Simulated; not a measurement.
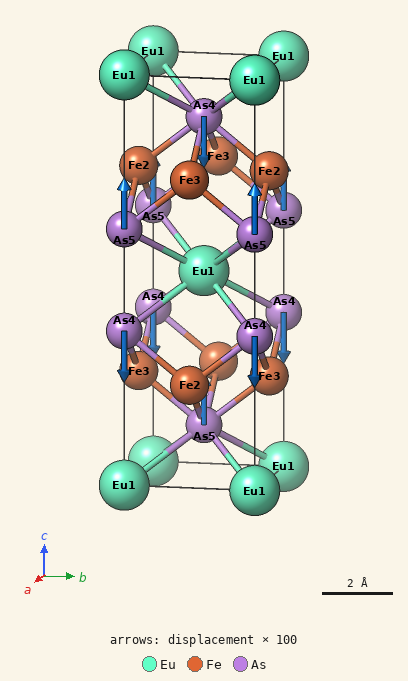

A relaxation of solid EuFe$_{2}$As$_{2}$ (built on the ThCr2Si2 type). The starting structure is drawn; blue arrows show the displacements (the part carried along by the change of the cell is left out), magnified 100 times.

A ball-and-stick model of the conventional cell (2 times the calculation's cell), seen slightly off an axis. Lengths and directions refer to the drawn axes.

Case: volume 17.771 Å^3/atom.

Theory: DFT r2SCAN, scalar-relativistic, plane waves, PAW. (plane-wave cutoff 500 eV; k-point mesh 10 × 10 × 10; occupations gaussian; smearing width 0.05 eV; collinear spin; cell relaxed at fixed volume; force threshold 0.04 eV/Å; at most 40 steps)

**Atoms of which element are displaced furthest, and by how much?**

Arsenic: up to 0.015 Å, against 0.000 Å for iron.

**Describe the change and its energy.**

The energy falls by 0.9 meV per atom in 1 accepted move (2 points after the start). Largest force component: 0.2 eV/Å at the start, 0.038 eV/Å at the end. Pressure: 2.13 GPa at the start and 2.41 GPa at the end. At 1 point the geometry stayed and the basis and grid were re-selected for the new cell (energy shift of less than 0.05 meV per atom at most each time). The largest moves relative to the cell, 0.015 Å, are those of As4 and As5. As4 goes along −c. Fe and Eu stay in place. The drawn cell changes at constant volume: a = b 3.846 → 3.836 Å (−0.3 %), c 12.015 → 12.076 Å (+0.5 %). Some distances before and after: Fe2–As4 2.445 → 2.436 Å, Eu1–As4 3.103 → 3.108 Å. The space group stays I4/mmm (No. 139). Cost: 4.3 min on 4 threads of Arm Neoverse V2, on a shared host, peak memory 1.7 GiB.

Limits of the set-up: 4f states are treated without a Hubbard U.
